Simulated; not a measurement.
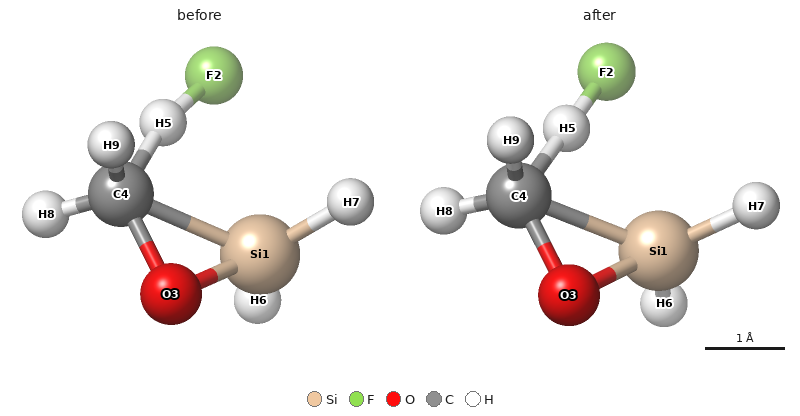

The structure of CH5FOSi before (left) and after (right) a constrained relaxation, at one scale.

Style: ball-and-stick. Shown at a tilt.

The reaction that was planned forms F2–H5, Si1–C4 and breaks Si1–F2, C4–H5 (atoms numbered from 1 in input order).

These are results of RKS PBE0-D4/def2-SVP, not measurements.

Input
```yaml
crystal:
  periodic: [false, false, false]
  atoms:
    - {symbol: Si, position_ang: [-0.935000, -0.597700, 0.283900]}
    - {symbol: F, position_ang: [-0.242100, 1.849200, 0.814300]}
    - {symbol: O, position_ang: [0.153200, -1.388100, -0.599900]}
    - {symbol: C, position_ang: [0.847700, -0.079100, -0.487100]}
    - {symbol: H, position_ang: [0.365400, 1.048700, 0.191400]}
    - {symbol: H, position_ang: [-0.906300, -0.834100, 1.705900]}
    - {symbol: H, position_ang: [-2.061500, -0.043900, -0.424900]}
    - {symbol: H, position_ang: [1.795700, -0.258000, 0.010500]}
    - {symbol: H, position_ang: [0.982700, 0.303000, -1.494100]}
basis:
  gaussian: {orbitals: def2-SVP}
hamiltonian: {xc: pbe0, dispersion: d4}
relax: {f_tol: 0.04, max_steps: 150, escape_saddle: false, constraints: [{distance: [1, 4]}, {distance: [0, 3]}, {distance: [0, 1]}, {distance: [3, 4]}]}
```

Run as
```bash
dft run in.yaml --threads 4 --pin off --events-out ev --progress --plain --max-ram 9574MiB
```

> What changed between the two?

The largest move after the best rigid fit is that of F2, 0.11 Å. Largest moves by element: F 0.11 Å, H 0.09 Å, Si 0.05 Å, C 0.05 Å, O 0.04 Å. Near-neighbour distances that change, for instance: Si1–O3 1.609 → 1.663 Å, Si1–H6 1.442 → 1.475 Å, C4–H8 1.086 → 1.100 Å, O3–C4 1.486 → 1.480 Å. Bond angles that change, for instance: Si1–C4–H5 73.5° → 67.5°, H6–Si1–H7 124.3° → 118.6°, C4–Si1–H6 113.8° → 118.8°. After 4 geometry steps the energy has fallen by 17.6 kJ/mol. Largest force component left free by the constraints: 1.2 eV/Å at the start, 0.037 eV/Å at the end. Cost: 6 s on 4 threads of Arm Neoverse V1, on a shared host.
